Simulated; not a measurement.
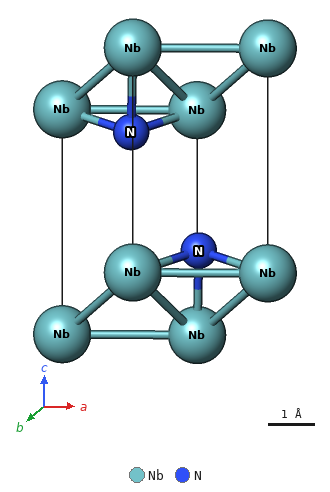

**Figure 1.** The input geometry (ball-and-stick view of the reduced cell, seen at an oblique angle). Near neighbours in the crystal (not all of them lie inside the picture): Nb has 6 N at 2.05 to 2.08 Å and 6 Nb at 3.00 Å; N has 3 Nb at 2.05 to 2.08 Å.

**Run report: NbN2, single-point calculation**

The run: single-point calculation of NbN2 (3 atoms in the cell). Method and program: DFT PBE, scalar-relativistic, plane waves, PAW, no spin polarisation.

The structure was made by swapping elements on the sites of another compound; it need not be a known phase. It belongs to a series of runs on one base structure; here: NiO2 type (C2/m, No. 12). Figures and captions count atoms from 1; the log counts them from 0 in places.

**Input**
```yaml
crystal:
  lattice:
    - [2.5956814801, -1.4982375299, 0.0]
    - [2.5956814801, 1.4982375299, 0.0]
    - [-1.7114865474, 0.0, 4.8185844685]
  atoms:
    - { symbol: Nb, position: [0.0, 0.0, 0.0] }
    - { symbol: "N", position: [0.738, 0.738, 0.231] }
    - { symbol: "N", position: [0.262, 0.262, 0.769] }
basis:
  ecutwfc: 420
kpoints:
  mp_grid: { grid: [8, 8, 4] }
hamiltonian:
  xc: pbe
scf:
  occupations: { method: gaussian, width: 0.1 }
  lower_state_search: "off"
output:
  forces: true
  stress: true
  eigenvalues: true
```

Machine: 1 thread of Arm Neoverse V1, 24 GiB of memory available, shared host.

Launched with:
```bash
dft run input.yaml --threads 1 --pin off --max-ram 2560MiB --backend cpu --events-out ev --progress --plain --runs-dir out
```

**Log**
```
Engine: dft, aarch64-unknown-linux-gnu
Pseudopotentials: kind: paw
Pseudopotential: Nb, paw, valence charge 13, recommended cutoff 420 eV (normal), Nb.paw
Pseudopotential: N, paw, valence charge 5, recommended cutoff 420 eV (normal), N.paw
Functional definition: PBE
  parameter kappa = 0.804
  parameter beta = 0.06672455060314922
  exchange = pbe_x(kappa = kappa, mu = beta*pi^2/3)
  correlation = pbe_c(beta = beta)
Crystal: 3 atoms, lattice volume = 37.478 Å³
Basis set: ecut = 420 eV, 707 PW (Γ), exchange–correlation on 48×48×72 points (8 copies of the dense FFT grid, shifted against one another)
Bands: 16, of which v1, the nominal top of the filled ones, is band 12 counted from 1 (11 counted from 0)
Symmetry: 4 space group operations
Space group: C2/m (ITA 12), of the structure as read, at distance tolerance 3.3e-5 Å
k-points: 78 of 256
Non-local potential: Nb, projectors of the file, l = 0: 3, l = 1: 2, l = 2: 2, l = 3: 1
Non-local potential: N, projectors of the file, l = 0: 2, l = 1: 2, l = 2: 1
PAW form: soft (Blöchl's): semilocal exchange-correlation on the pseudo side does not see the compensation charge
PAW one-centre angular grid: Nb, 590 points (default); XC on 64 Gauss nodes
PAW one-centre angular grid: N, 110 points (default); XC on 64 Gauss nodes
Initial density: superposition of atomic densities (neutral atoms: chi_scale 0, normalization atom), corrected by the library's trained network
Initial wavefunctions: pseudopotential atomic-orbital guess
Functional: x = pbe(κ = 0.804, μ = 0.2195149727645171), c = pbe(β = 0.06672455060314922)
SCF iter   1: F=—  HF=-5319.969671 eV  |F-HF|=—  |Δ(HF+E_count)|=         —  Δρ=1.04e-2  dr2=2.87e-2  ethr=1.77e-3  ⟨swp⟩=5.8  Hψ=6984  notcnv=0
preconditioner: auto → LDOS  [metal: Δε(μ)=0.025 eV  Ē_g=9.586 eV  σ=0.100 eV  W_gap=0.14  n_scr=8 (ndim 8)  ℏωp=23.5 eV  f_vac=0.041  D(μ)=1.73/eV (n_scr^D=16)  β→1.0]
SCF iter   2: F=—  HF=-5319.964398 eV  |F-HF|=—  |Δ(HF+E_count)|=   5.27e-3  Δρ=4.15e-3  dr2=6.23e-3  ethr=1.25e-4  ⟨swp⟩=2.4  Hψ=2767  notcnv=0  defer=8
SCF iter   3: F=—  HF=-5319.963540 eV  |F-HF|=—  |Δ(HF+E_count)|=   8.59e-4  Δρ=1.08e-3  dr2=5.01e-4  ethr=2.71e-5  ⟨swp⟩=2.1  Hψ=1850  notcnv=0  defer=8
SCF iter   4: F=—  HF=-5319.963499 eV  |F-HF|=—  |Δ(HF+E_count)|=   4.10e-5  Δρ=2.13e-4  dr2=1.50e-5  ethr=2.18e-6  ⟨swp⟩=2.8  Hψ=1858  notcnv=0  defer=8
SCF iter   5: F=—  HF=-5319.963495 eV  |F-HF|=—  |Δ(HF+E_count)|=   3.46e-6  Δρ=5.38e-5  dr2=7.76e-7  ethr=6.51e-8  ⟨swp⟩=2.3  Hψ=1977  notcnv=0  defer=8
SCF iter   6: F=-5319.963496 eV  HF=-5319.963496 eV  |F-HF|=6.49e-9  |Δ(HF+E_count)|=   3.51e-7  Δρ=9.68e-6  dr2=2.22e-8  ethr=4.35e-10  ⟨swp⟩=6.8  Hψ=6137  notcnv=0
SCF 1 converged in 6 iterations: F = -5319.963496 eV  dr2 = 2.22e-8
  greatest PAW one-centre occupation: 0.999 electrons in one spin orbital (limit 2), on the Nb atom at site 0 (counted from 0), in its partial waves of l = 0
SCF converged after 6 iterations
Free energy (F): -5319.963496 eV
Harris-Foulkes:  -5319.963496 eV  (|F-HF|=6.49e-9)
Internal energy: -5319.953757 eV  (E = F + TS)
E sigma→0 (E₀):  -5319.958626 eV
Entropy (-TS):   -0.009739 eV (-3.246 meV/atom)
Fermi energy:    9.762899 eV
--- Per-component energies (eV) ---
  E_band       = -146.454306
  E_kinetic    = 654.546906
  E_local      = -1619.309083  (includes V_loc(G=0)·N_el)
  E_nonlocal   = 208.774538
  E_hartree    = 559.218936
  E_xc         = -295.791362
  E_vxc        = -365.625661  (∫ρ·V_xc dr)
  E_paw        = -3325.771959  (= ΣΔE_a)
  E_vpaw       = -143.283794  (= ΣTr[D̂ρ^β])
  E_aug_tail   = 0.000185  (compensation charges beyond the density's cutoff)
  E_ewald      = -1501.621918
  E_smearing   = -0.009739  (= −TS)
  E_closure    = 0.000000  (closes the sum)
  Σ components = -5319.963496   (vs F -5319.963496, Δ=0.00e0)
--- Forces (eV/Å), atoms counted from 1 ---
  atom   1  Nb     0.00000000     0.00000000     0.00000000
  atom   2  N      0.27387278     0.00000000    -0.58181824
  atom   3  N     -0.27387278    -0.00000000     0.58181824
  max |Σ_I F_I| component: 1.50e-29 eV/Å
--- Stress (GPa, compression-positive) ---
       23.908882       0.000000       2.582829
        0.000000      25.855892      -0.000000
        2.582830      -0.000000      -4.123458
  P = ⅓ Tr σ = 15.2138 GPa (152.138 kbar)
--- Band table (eV; the first three rows and the last of 78) ---
  k-point 0: bands = ["-44.7184", "-20.9111", "-20.4050", "-20.3899", "-4.6815", "-1.9294", "4.6230", "5.7667", "5.8240", "10.1068", "10.3090", "10.3323", "11.8663", "12.0199", "14.2814", "17.9435"]
  k-point 1: bands = ["-44.7184", "-20.9134", "-20.4050", "-20.3899", "-4.5554", "-2.1612", "5.1617", "5.7870", "5.8394", "9.2314", "10.2594", "10.2712", "11.8825", "12.0374", "14.4514", "17.9656"]
  k-point 2: bands = ["-44.7183", "-20.9158", "-20.4051", "-20.3900", "-4.4068", "-2.4071", "5.8078", "5.8547", "5.9407", "8.1887", "10.2125", "10.2157", "11.8959", "12.0525", "14.5230", "17.9816"]
  k-point 77: bands = ["-44.5719", "-21.5477", "-20.6506", "-20.6502", "-3.9362", "-1.7654", "4.6763", "6.4134", "6.7912", "7.7577", "9.4177", "9.7282", "12.3903", "14.2823", "14.7967", "18.7316"]
```

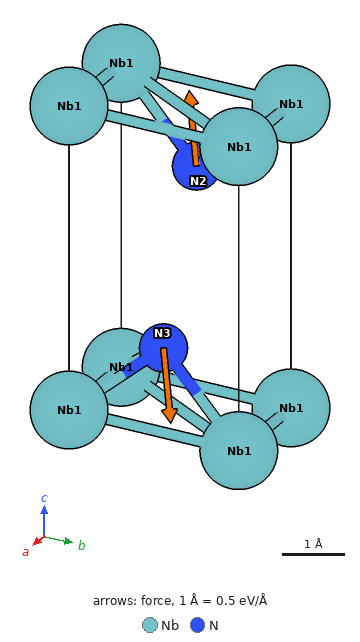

**Figure 2.** Forces on the atoms as orange arrows (ball-and-stick view of the reduced cell, seen slightly off an axis; atoms are numbered from 1 in the order of the input). The largest act on N2, N3 (0.64 eV/Å). The geometry is not a stationary point of this energy.

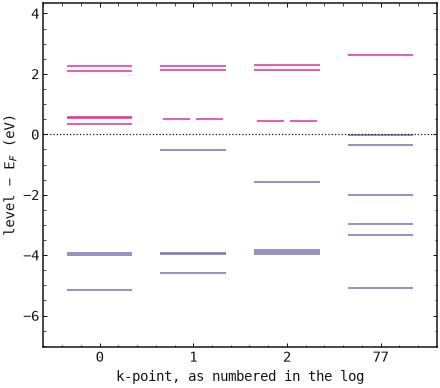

**Figure 3.** Kohn–Sham levels near the Fermi level (dotted) at the few k-points that the log prints; levels within 0.02 eV of each other stand side by side. The system is metallic on the full mesh.

**Summary**

```tsv
quantity	value
outcome	converged
space group (tolerance 0.01 Å)	C2/m (12)
electrons treated	23
free energy	−5319.9635 eV
Fermi energy	9.763 eV
gap on the k-point mesh	none (metallic)
pressure	15.21 GPa
largest force (length of the vector)	0.643 eV/Å
wall time	2.7 s
peak memory	0.32 GiB
```

**Notes**

The cell holds an odd number of electrons but the run has no spin polarisation, so it comes out as a metal.
